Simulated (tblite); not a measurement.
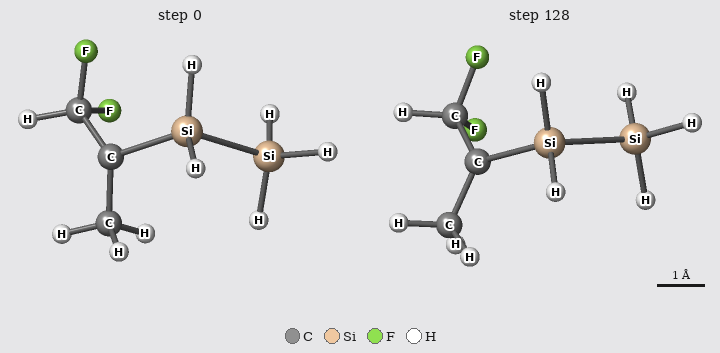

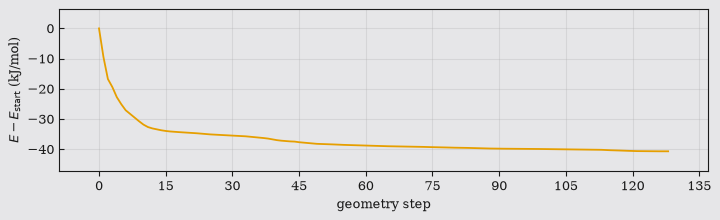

First and last geometry of a relaxation of C3H9F2Si2 (multiplicity 2), with the history of the run. The picture is a ball-and-stick view, seen face on.

Theory: GFN2-xTB geometry optimisation, gas phase (tblite). 

Q: What do the curves and the structures tell?

A: It converged. The largest move after the best rigid fit is that of an H atom, 1.09 Å. Largest moves by element: H 1.09 Å, F 0.87 Å, C 0.47 Å, Si 0.40 Å. Some distances before and after: Si–Si 2.251 → 2.340 Å, C–F 1.411 → 1.383 Å, C–F 1.383 → 1.359 Å, C–H 1.109 → 1.086 Å. Among the angles between lasting bonds that change: C–C–Si 114.6° → 125.2°, Si–Si–H 105.2° → 113.0°, F–C–H 111.4° → 105.6°. Among other motions, groups turn about C–C by about 35°. Over 128 geometry steps the energy falls by 40.7 kJ/mol.

| step | E − E(0), kJ/mol |
| --- | --- |
| 0 | 0.00 |
| 1 | -9.48 |
| 2 | -16.76 |
| 3 | -19.42 |
| 4 | -22.75 |
| 5 | -25.08 |
| 6 | -27.10 |
| 7 | -28.32 |
| 8 | -29.52 |
| 9 | -30.73 |
| 10 | -31.85 |
| 16 | -34.12 |
| 22 | -34.72 |
| 29 | -35.40 |
| 35 | -36.02 |
| 41 | -37.18 |
| 47 | -38.00 |
| 53 | -38.43 |
| 60 | -38.81 |
| 66 | -39.04 |
| 72 | -39.18 |
| 78 | -39.42 |
| 85 | -39.66 |
| 91 | -39.83 |
| 97 | -39.90 |
| 103 | -40.00 |
| 109 | -40.08 |
| 116 | -40.36 |
| 122 | -40.64 |
| 128 | -40.69 |

Timing: the GFN2-xTB geometry optimisation behind this (16 atoms in its input) needed 0.76 s of wall time on one thread of Arm Neoverse V2, with a peak memory of 0.18 GiB. The host was shared with other jobs, which can slow a run.
